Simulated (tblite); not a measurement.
Run report: B₃N₃H₅ (charge +1), geometry relaxation (part 1 of 2)

System: B₃N₃H₅, charge +1.
Method: GFN2-xTB geometry optimisation, gas phase (tblite 0.8.0).

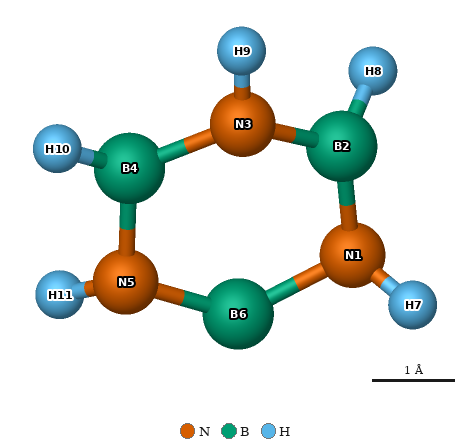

**Figure 1.** The input geometry (ball-and-stick view, seen at a tilt; atoms are numbered from 1 in the order of the input).

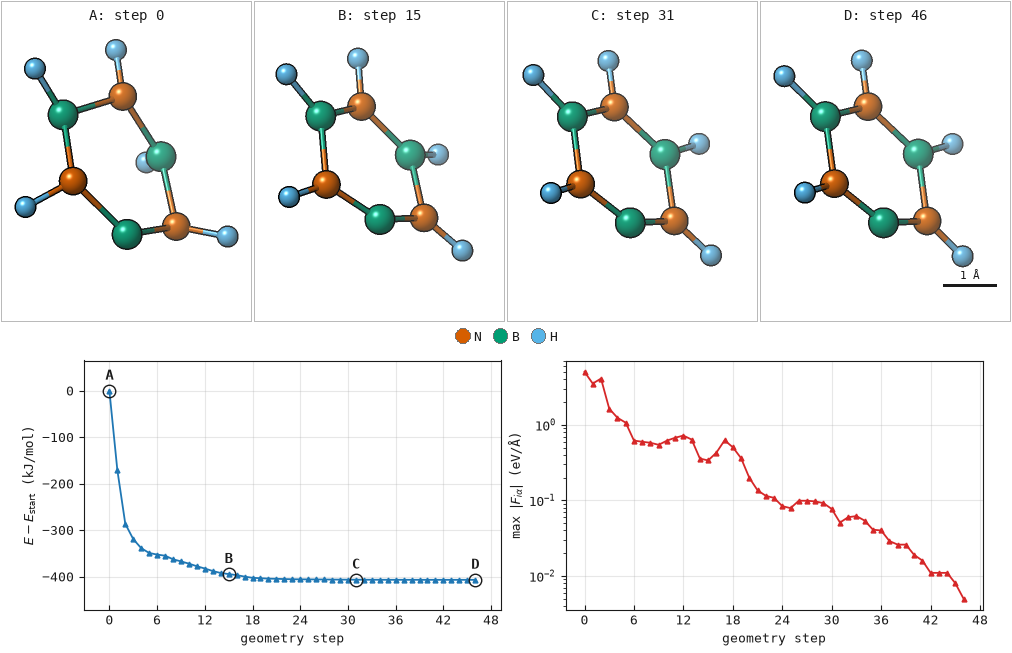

**Figure 2.** Frames of the relaxation (ball-and-stick view, seen at a tilt) above the curves, on which the letters mark them (steps are counted from 0).

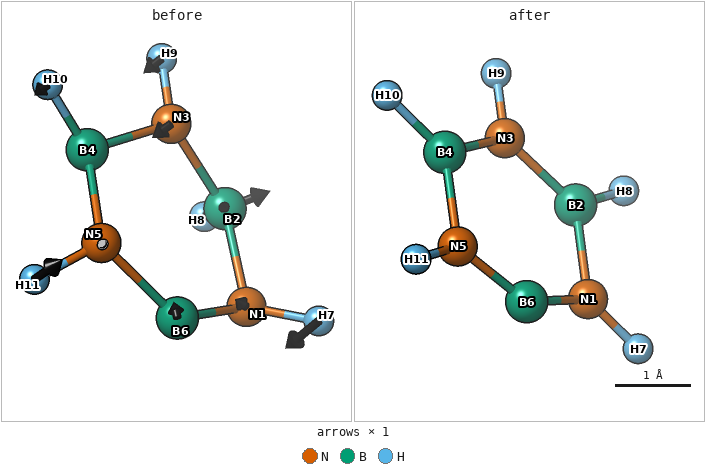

**Figure 3.** Before (left) and after (right) the relaxation, at one scale (ball-and-stick view, seen at a tilt). The black arrows give the displacements, at true length. Over 46 geometry steps the energy falls by 406.8 kJ/mol. The largest force component goes from 5 to 0.005 eV/Å. The atom that moves furthest after the best rigid fit is H8 (1.00 Å). Largest moves by element: H 1.00 Å, N 0.34 Å, B 0.25 Å. Among the contacts that change: N1–B6 1.584 → 1.334 Å, N5–B6 1.572 → 1.334 Å, N3–B4 1.556 → 1.410 Å, B2–N3 1.538 → 1.410 Å. Among the angles that change: B6–N5–H11 111.8° → 131.2°, B6–N1–H7 112.8° → 131.2°, N1–B6–N5 130.2° → 140.4°. (Atoms are counted from 1 in the order of the input.)

These pictures come from the run below.

### Input file
```
{"job": {"kind": "relax", "xc": "GFN2-xTB", "basis": "xTB"}, "charge": 1, "multiplicity": 1}
N     -1.687937     0.701237     0.637386
B     -0.635428     0.567561     1.748471
N      0.775475     0.047635     1.426060
B      0.940988    -1.071635     0.357219
N      0.018709    -1.017374    -0.886713
B     -1.282227    -0.178426    -0.615758
H     -1.946789     1.649362     0.385593
H     -1.054613     0.222889     2.778407
H      1.453799     0.019378     2.203741
H      2.003023    -1.450635     0.159482
H     -0.205393    -1.964559    -1.343922
```

The first line tells a small driver script what to run in tblite; the rest is the geometry in Å.

Run as:
```bash
OMP_NUM_THREADS=1 python <driver script> task.json out
```

### The program's output
```
step      E/eV     max force
  0    -397.02546    6.050
  1    -398.79359    4.299
  2    -399.99262    5.219
  3    -400.33409    1.664
  4    -400.53550    1.482
  5    -400.64278    1.473
  6    -400.67891    0.675
  7    -400.70348    0.634
  8    -400.78342    0.809
  9    -400.83057    0.787
 10    -400.88099    0.747
 11    -400.93884    0.810
 12    -400.98970    0.793
 13    -401.04539    0.775
 14    -401.08964    0.465
 15    -401.11361    0.458
 16    -401.13622    0.431
 17    -401.17011    0.675
 18    -401.19693    0.605
 19    -401.20572    0.384
 20    -401.21478    0.242
 21    -401.21853    0.200
 22    -401.22498    0.169
 23    -401.22886    0.135
 24    -401.23102    0.091
 25    -401.23198    0.100
 26    -401.23307    0.115
 27    -401.23443    0.114
 28    -401.23591    0.122
 29    -401.23715    0.094
 30    -401.23816    0.077
 31    -401.23903    0.064
 32    -401.23967    0.065
 33    -401.24010    0.071
 34    -401.24046    0.065
 35    -401.24083    0.048
 36    -401.24116    0.050
 37    -401.24136    0.037
 38    -401.24149    0.030
 39    -401.24159    0.031
 40    -401.24169    0.023
 41    -401.24175    0.017
 42    -401.24178    0.013
 43    -401.24181    0.012
 44    -401.24183    0.012
 45    -401.24185    0.011
 46    -401.24186    0.006
```

### Trajectory as extended XYZ (Å, eV, eV/Å), 43 of the 47 frames kept, from step=0 to step=46
```
11
Properties=species:S:1:pos:R:3:forces:R:3 step=0 energy=-397.02546
N    -1.6879    0.7012    0.6374    3.0530  -2.7140  -4.4620
B    -0.6354    0.5676    1.7485    1.6230  -2.2800  -1.1530
N     0.7755    0.0476    1.4261   -2.4540  -1.9890  -1.3710
B     0.9410   -1.0716    0.3572   -0.8740   4.1390   0.1360
N     0.0187   -1.0174   -0.8867   -5.0260   0.4540   2.1040
B    -1.2822   -0.1784   -0.6158    3.7420   0.4070   4.1000
H    -1.9468    1.6494    0.3856   -0.5140  -0.1780   0.3700
H    -1.0546    0.2229    2.7784   -0.0420   0.9980   0.3130
H     1.4538    0.0194    2.2037   -0.5800   0.0840  -0.6940
H     2.0030   -1.4506    0.1595    0.1530  -0.7390   0.1830
H    -0.2054   -1.9646   -1.3439    0.9190   1.8170   0.4750
11
Properties=species:S:1:pos:R:3:forces:R:3 step=1 energy=-398.79359
N    -1.6443    0.6625    0.5736    2.5430  -0.9540  -3.3330
B    -0.6122    0.5350    1.7320    0.5950  -1.9450  -0.7930
N     0.7404    0.0192    1.4065   -1.1260  -1.3720  -0.1570
B     0.9285   -1.0125    0.3592   -0.0320   2.6300  -0.5930
N    -0.0531   -1.0109   -0.8567   -3.5180   0.6120   2.1660
B    -1.2288   -0.1726   -0.5572    2.7780   0.1210   2.9050
H    -1.9541    1.6468    0.3909   -0.1650  -1.3600   0.4860
H    -1.0552    0.2371    2.7829    0.0910   1.0700  -0.0590
H     1.4455    0.0206    2.1938   -1.0360   0.0110  -1.2240
H     2.0052   -1.4612    0.1621   -0.6950  -0.2650   0.2570
H    -0.1923   -1.9386   -1.3371    0.5650   1.4520   0.3450
11
Properties=species:S:1:pos:R:3:forces:R:3 step=2 energy=-399.99262
N    -1.5577    0.6224    0.4579   -0.3040   4.0950   3.2210
B    -0.5876    0.4690    1.7040   -1.1690  -0.8780  -0.2480
N     0.6967   -0.0292    1.3954    0.2600  -0.1080   0.9490
B     0.9234   -0.9182    0.3430    0.4750  -0.0280  -1.8750
N    -0.1768   -0.9914   -0.7853    2.3140  -2.7760   0.3900
B    -1.1322   -0.1672   -0.4553   -0.1270  -0.8550  -1.8950
H    -1.9613    1.6075    0.4064    0.1850  -1.9390   0.2150
H    -1.0528    0.2722    2.7827    0.1520   0.9890  -0.4670
H     1.4134    0.0213    2.1559   -0.7640  -0.1290  -0.8620
H     1.9863   -1.4723    0.1702   -1.1180   0.2490   0.1300
H    -0.1718   -1.8888   -1.3251    0.0960   1.3810   0.4420
11
Properties=species:S:1:pos:R:3:forces:R:3 step=3 energy=-400.33409
N    -1.5596    0.6634    0.4904    1.6350  -0.3000   0.0930
B    -0.5980    0.4583    1.7003   -0.9090  -0.6360  -0.1320
N     0.6964   -0.0320    1.4030   -0.1120  -0.4600  -0.0180
B     0.9267   -0.9146    0.3240    0.4150   0.2500  -1.0360
N    -0.1552   -1.0224   -0.7809    0.7920  -0.3420   1.2980
B    -1.1310   -0.1760   -0.4731   -0.3780   0.7760   0.6040
H    -1.9601    1.5887    0.4086   -0.4340  -0.3390   0.1820
H    -1.0515    0.2831    2.7784    0.0930   0.9160  -0.2910
H     1.4060    0.0200    2.1475   -0.4450  -0.1250  -0.4830
H     1.9759   -1.4706    0.1715   -0.8560   0.1620   0.0590
H    -0.1699   -1.8725   -1.3199    0.1990   0.0970  -0.2760
11
Properties=species:S:1:pos:R:3:forces:R:3 step=4 energy=-400.53550
N    -1.5232    0.6749    0.4957    1.0850  -0.3600   0.0400
B    -0.6145    0.4336    1.6923   -0.2620  -0.3980   0.0920
N     0.6873   -0.0476    1.4040   -0.4820  -0.3690  -0.4370
B     0.9335   -0.8954    0.2953    0.2810   0.1220  -0.3900
N    -0.1463   -1.0438   -0.7490   -0.0200   0.8120   1.2400
B    -1.1239   -0.1673   -0.4599    0.3090  -0.1050   0.0170
H    -1.9678    1.5696    0.4144   -0.5600   0.0300   0.2290
H    -1.0491    0.3082    2.7717   -0.0330   0.8020  -0.0860
H     1.3914    0.0175    2.1312   -0.0800  -0.1440  -0.0620
H     1.9549   -1.4691    0.1741   -0.4340   0.0610  -0.0610
H    -0.1626   -1.8553   -1.3198    0.1960  -0.4510  -0.5820
11
Properties=species:S:1:pos:R:3:forces:R:3 step=5 energy=-400.64278
N    -1.4626    0.6917    0.5047    0.1020  -0.3460  -0.6610
B    -0.6334    0.3927    1.6837    0.1750   0.1010   0.5090
N     0.6618   -0.0753    1.3952    0.1260  -0.3040  -0.2450
B     0.9455   -0.8647    0.2545    0.3110   0.0550   0.7730
N    -0.1455   -1.0522   -0.6852    0.2200  -0.9900  -1.0680
B    -1.0970   -0.1700   -0.4490   -0.7410   0.8610   0.3070
H    -1.9878    1.5431    0.4273   -0.4710   0.0100   0.2830
H    -1.0475    0.3559    2.7631   -0.1390   0.6380   0.1730
H     1.3722    0.0115    2.1102   -0.0320  -0.1950   0.0570
H     1.9228   -1.4674    0.1757    0.2430  -0.1300  -0.2360
H    -0.1489   -1.8398   -1.3302    0.2070   0.3000   0.1080
11
Properties=species:S:1:pos:R:3:forces:R:3 step=7 energy=-400.70348
N    -1.4606    0.6909    0.4949   -0.0200   0.1760   0.1420
B    -0.6282    0.3946    1.6955    0.0490   0.1210  -0.0300
N     0.6633   -0.0820    1.3935   -0.0780  -0.0570   0.1710
B     0.9526   -0.8676    0.2686   -0.0920  -0.2750  -0.0900
N    -0.1456   -1.0615   -0.7024   -0.0500   0.3430   0.0540
B    -1.1045   -0.1629   -0.4519    0.2040  -0.2770  -0.3270
H    -2.0027    1.5400    0.4375   -0.3170  -0.1840   0.2640
H    -1.0524    0.3790    2.7694   -0.1080   0.5970   0.1830
H     1.3701    0.0044    2.1107    0.0340  -0.1830   0.1020
H     1.9295   -1.4713    0.1683    0.1970  -0.0910  -0.1780
H    -0.1418   -1.8383   -1.3341    0.1810  -0.1690  -0.2910
11
Properties=species:S:1:pos:R:3:forces:R:3 step=8 energy=-400.78342
N    -1.4407    0.7025    0.4854   -0.1630   0.0750   0.3830
B    -0.6227    0.3935    1.7127   -0.2590   0.3380  -0.3880
N     0.6578   -0.1048    1.4006   -0.2640  -0.0890   0.1300
B     0.9640   -0.8792    0.2774   -0.4410  -0.4250  -0.5290
N    -0.1460   -1.0682   -0.7169    0.1430   0.5790   0.3920
B    -1.1036   -0.1611   -0.4689    0.3720  -0.2320  -0.0660
H    -2.0525    1.5165    0.4742    0.0130  -0.4730   0.1560
H    -1.0666    0.4674    2.7887    0.1080   0.4450  -0.1440
H     1.3609   -0.0203    2.1095    0.3130  -0.1460   0.4010
H     1.9439   -1.4831    0.1454    0.0590   0.0240  -0.0870
H    -0.1150   -1.8379   -1.3582    0.1210  -0.0960  -0.2480
11
Properties=species:S:1:pos:R:3:forces:R:3 step=9 energy=-400.83057
N    -1.4274    0.7118    0.4813   -0.2620  -0.1670   0.3900
B    -0.6229    0.3975    1.7215   -0.3100   0.4450  -0.4650
N     0.6498   -0.1258    1.4071   -0.1640  -0.1350   0.1880
B     0.9670   -0.8930    0.2776   -0.4940  -0.3780  -0.4830
N    -0.1439   -1.0696   -0.7250    0.2600   0.4080   0.2980
B    -1.0986   -0.1595   -0.4797    0.3040  -0.0020   0.2210
H    -2.0906    1.4891    0.5054    0.1880  -0.5440   0.0420
H    -1.0752    0.5444    2.7999    0.2790   0.2920  -0.4270
H     1.3580   -0.0421    2.1144    0.2370  -0.1560   0.3510
H     1.9552   -1.4918    0.1262   -0.0940   0.1200  -0.0170
H    -0.0918   -1.8355   -1.3787    0.0560   0.1160  -0.0970
11
Properties=species:S:1:pos:R:3:forces:R:3 step=10 energy=-400.88099
N    -1.4207    0.7164    0.4819   -0.2690  -0.4310   0.2960
B    -0.6269    0.4091    1.7238   -0.0860   0.3960  -0.3960
N     0.6410   -0.1488    1.4169   -0.0930  -0.1680   0.1360
B     0.9626   -0.9112    0.2731   -0.3540  -0.1780  -0.1140
N    -0.1388   -1.0669   -0.7318    0.2930   0.1280   0.0620
B    -1.0894   -0.1564   -0.4846    0.1490   0.2040   0.4060
H    -2.1233    1.4537    0.5356    0.1920  -0.4350  -0.0610
H    -1.0781    0.6225    2.8021    0.3930   0.1510  -0.6180
H     1.3576   -0.0661    2.1236    0.0460  -0.1820   0.1970
H     1.9643   -1.4980    0.1077   -0.2570   0.1870   0.0450
H    -0.0688   -1.8288   -1.3983   -0.0150   0.3270   0.0470
11
Properties=species:S:1:pos:R:3:forces:R:3 step=11 energy=-400.93884
N    -1.4212    0.7126    0.4890   -0.1860  -0.6180   0.0980
B    -0.6306    0.4289    1.7178    0.2920   0.2030  -0.1330
N     0.6297   -0.1756    1.4298    0.0210  -0.1330   0.0530
B     0.9507   -0.9325    0.2676   -0.0260   0.0730   0.4160
N    -0.1296   -1.0603   -0.7377    0.1940  -0.1140  -0.2130
B    -1.0745   -0.1513   -0.4818   -0.0580   0.2840   0.4000
H    -2.1522    1.4083    0.5647    0.0000  -0.1700  -0.1280
H    -1.0722    0.7047    2.7905    0.4450   0.0440  -0.6750
H     1.3574   -0.0945    2.1368   -0.2300  -0.2150  -0.0240
H     1.9679   -1.5003    0.0900   -0.3820   0.2040   0.1040
H    -0.0458   -1.8145   -1.4168   -0.0710   0.4410   0.1030
11
Properties=species:S:1:pos:R:3:forces:R:3 step=12 energy=-400.98970
N    -1.4271    0.6994    0.4997   -0.1710  -0.5300  -0.0550
B    -0.6279    0.4500    1.7085    0.5740  -0.0280   0.1320
N     0.6196   -0.1994    1.4423    0.0910  -0.0460  -0.0430
B     0.9385   -0.9502    0.2689    0.2260   0.2410   0.7210
N    -0.1195   -1.0521   -0.7436    0.0440  -0.1660  -0.3100
B    -1.0598   -0.1460   -0.4740   -0.1870   0.1610   0.1910
H    -2.1751    1.3662    0.5861   -0.1820   0.0250  -0.1490
H    -1.0580    0.7729    2.7672    0.4310   0.0160  -0.5500
H     1.3540   -0.1222    2.1485   -0.3740  -0.2230  -0.1210
H     1.9635   -1.4979    0.0777   -0.3710   0.1440   0.1490
H    -0.0285   -1.7952   -1.4313   -0.0820   0.4060   0.0350
11
Properties=species:S:1:pos:R:3:forces:R:3 step=13 energy=-401.04539
N    -1.4394    0.6765    0.5135   -0.1780  -0.2780  -0.1020
B    -0.6143    0.4745    1.6988    0.6220  -0.2400   0.2380
N     0.6091   -0.2254    1.4564    0.1460   0.0910  -0.0810
B     0.9268   -0.9683    0.2812    0.3040   0.3150   0.6390
N    -0.1072   -1.0405   -0.7531   -0.0460  -0.1020  -0.1770
B    -1.0449   -0.1409   -0.4648   -0.2760  -0.0550  -0.0990
H    -2.2040    1.3186    0.6072   -0.2750   0.1170  -0.1540
H    -1.0334    0.8497    2.7310    0.3900   0.0430  -0.2650
H     1.3450   -0.1576    2.1620   -0.3920  -0.2040  -0.1050
H     1.9526   -1.4928    0.0670   -0.2390   0.0200   0.2060
H    -0.0107   -1.7684   -1.4493   -0.0550   0.2920  -0.1000
11
Properties=species:S:1:pos:R:3:forces:R:3 step=14 energy=-401.08964
N    -1.4544    0.6513    0.5264   -0.1600  -0.0360  -0.0460
B    -0.5923    0.4930    1.6921    0.3070  -0.2770   0.1290
N     0.6016   -0.2468    1.4684    0.1440   0.2070  -0.0650
B     0.9195   -0.9806    0.3001    0.2050   0.2480   0.1900
N    -0.0953   -1.0289   -0.7615   -0.0640  -0.0040   0.0580
B    -1.0360   -0.1387   -0.4594   -0.3230  -0.2100  -0.2600
H    -2.2352    1.2760    0.6237   -0.1980   0.0690  -0.1440
H    -1.0030    0.9217    2.6937    0.3580   0.0890   0.0260
H     1.3310   -0.1941    2.1743   -0.2340  -0.1600   0.0530
H     1.9387   -1.4880    0.0614   -0.0310  -0.1200   0.2500
H     0.0049   -1.7396   -1.4692   -0.0040   0.1950  -0.1900
11
Properties=species:S:1:pos:R:3:forces:R:3 step=15 energy=-401.11361
N    -1.4661    0.6340    0.5345   -0.1000   0.0390  -0.0440
B    -0.5750    0.4998    1.6886   -0.0800  -0.1570   0.0120
N     0.5993   -0.2561    1.4746    0.1300   0.2200  -0.0540
B     0.9178   -0.9838    0.3129    0.0950   0.1380  -0.1830
N    -0.0878   -1.0216   -0.7637   -0.0800   0.0350   0.1400
B    -1.0369   -0.1403   -0.4595   -0.3320  -0.2310  -0.2150
H    -2.2570    1.2503    0.6306   -0.0880   0.0010  -0.1180
H    -0.9765    0.9673    2.6702    0.3380   0.1070   0.1730
H     1.3186   -0.2194    2.1837   -0.0550  -0.1180   0.2090
H     1.9290   -1.4870    0.0632    0.1350  -0.2100   0.2540
H     0.0142   -1.7177   -1.4850    0.0360   0.1760  -0.1750
11
Properties=species:S:1:pos:R:3:forces:R:3 step=16 energy=-401.13622
N    -1.4776    0.6180    0.5404   -0.0650   0.0740  -0.0570
B    -0.5620    0.5032    1.6858   -0.3810  -0.0050  -0.0770
N     0.5997   -0.2609    1.4787    0.0910   0.1890  -0.0430
B     0.9185   -0.9839    0.3208    0.0070   0.0420  -0.4280
N    -0.0825   -1.0151   -0.7636   -0.1000   0.0440   0.1230
B    -1.0448   -0.1453   -0.4627   -0.2960  -0.2100  -0.0810
H    -2.2786    1.2271    0.6346    0.0430  -0.0760  -0.0880
H    -0.9457    1.0112    2.6521    0.3140   0.0920   0.2270
H     1.3063   -0.2449    2.1964    0.0720  -0.0730   0.2950
H     1.9227   -1.4903    0.0698    0.2450  -0.2620   0.2370
H     0.0235   -1.6939   -1.5023    0.0680   0.1860  -0.1090
11
Properties=species:S:1:pos:R:3:forces:R:3 step=18 energy=-401.19693
N    -1.5112    0.5754    0.5488   -0.0880   0.1620   0.0170
B    -0.5475    0.5093    1.6752   -0.5050   0.3280  -0.0580
N     0.6084   -0.2606    1.4851   -0.0740  -0.0080  -0.0220
B     0.9259   -0.9749    0.3205   -0.0660  -0.1060  -0.3900
N    -0.0782   -0.9979   -0.7591   -0.0620  -0.0050  -0.1550
B    -1.0881   -0.1731   -0.4723   -0.0310  -0.1340   0.2590
H    -2.3353    1.1640    0.6370    0.2640  -0.1690   0.0160
H    -0.8378    1.1309    2.6161    0.1660  -0.1030   0.0420
H     1.2717   -0.3177    2.2455    0.0590   0.0860   0.0800
H     1.9195   -1.5176    0.1071    0.2260  -0.2190   0.1190
H     0.0522   -1.6124   -1.5538    0.1110   0.1680   0.0920
11
Properties=species:S:1:pos:R:3:forces:R:3 step=19 energy=-401.20572
N    -1.5243    0.5696    0.5475    0.3620  -0.1290  -0.0010
B    -0.5562    0.5103    1.6716   -0.1330   0.0390  -0.3440
N     0.6154   -0.2450    1.4800   -0.1490  -0.1390  -0.0430
B     0.9290   -0.9660    0.3108    0.0320  -0.0980  -0.0980
N    -0.0843   -0.9939   -0.7575    0.0030   0.0230  -0.0930
B    -1.1073   -0.1870   -0.4703    0.0290  -0.0350   0.3090
H    -2.3259    1.1678    0.6218   -0.2100   0.1400   0.1100
H    -0.8091    1.1141    2.6157   -0.0510   0.1460   0.3160
H     1.2676   -0.3189    2.2565   -0.0740   0.1420  -0.1570
H     1.9249   -1.5291    0.1291    0.0560  -0.1140   0.0450
H     0.0497   -1.5964   -1.5552    0.1360   0.0250  -0.0430
11
Properties=species:S:1:pos:R:3:forces:R:3 step=20 energy=-401.21478
N    -1.5161    0.5732    0.5464   -0.1100   0.1090   0.0780
B    -0.5621    0.5124    1.6696    0.0870   0.1430   0.0370
N     0.6101   -0.2538    1.4808   -0.1990  -0.0660  -0.1200
B     0.9303   -0.9687    0.3054    0.0190  -0.0700   0.0860
N    -0.0854   -0.9957   -0.7600    0.0840   0.0060  -0.1000
B    -1.1040   -0.1887   -0.4663    0.0110  -0.0720   0.1620
H    -2.3362    1.1579    0.6317    0.0560  -0.0260   0.0440
H    -0.8091    1.1375    2.6208    0.0380  -0.0970  -0.0150
H     1.2645   -0.3231    2.2553   -0.0780   0.1290  -0.1410
H     1.9286   -1.5347    0.1262   -0.0130  -0.0620   0.0500
H     0.0591   -1.5910   -1.5600    0.1060   0.0060  -0.0810
```

Run time: the GFN2-xTB geometry optimisation behind this (11 atoms in its input) took 0.7 s (wall time) on one thread of Arm Neoverse V1. The host was shared, so the time is rough.
